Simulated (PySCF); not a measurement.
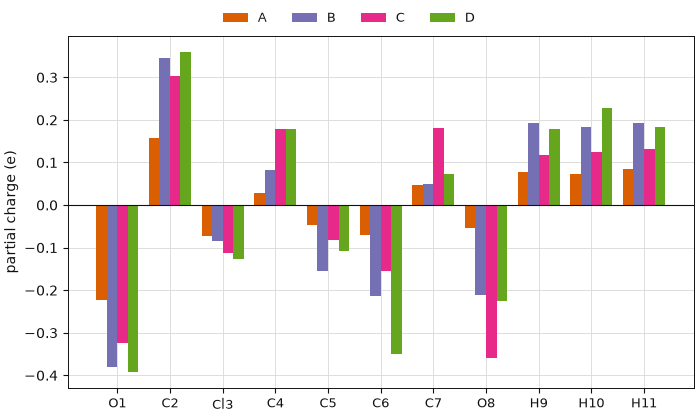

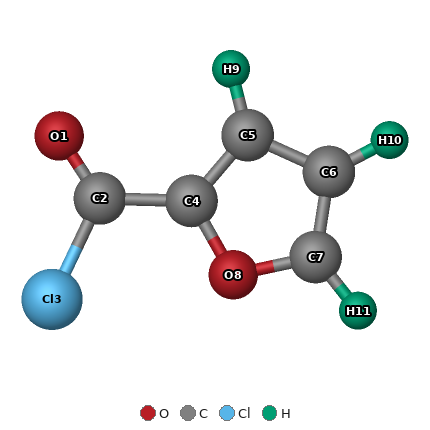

Atomic charges of C₅H₃ClO₂, SMILES O=C(Cl)c1ccco1 by 4 schemes, PBE0/pcSseg-1 (IEF-PCM benzene) with PySCF 2.14.0, at a PBE0-D3(BJ)/def2-SVP geometry (no frequency check).

### The schemes are ESP fit, Hirshfeld, IAO and Mulliken. Which series is which?

A: Hirshfeld (C6 −0.07 e); B: IAO (C6 −0.21 e); C: Mulliken (C6 −0.15 e); D: ESP fit (C6 −0.35 e).

Caveats: one conformer of a flexible molecule.

Cost: the PBE0/pcSseg-1 NMR shielding run behind this (11 atoms in its input) needed 16 s of wall time on one thread of Arm Neoverse V1, with a peak memory of 0.98 GiB. The host was shared with other jobs.
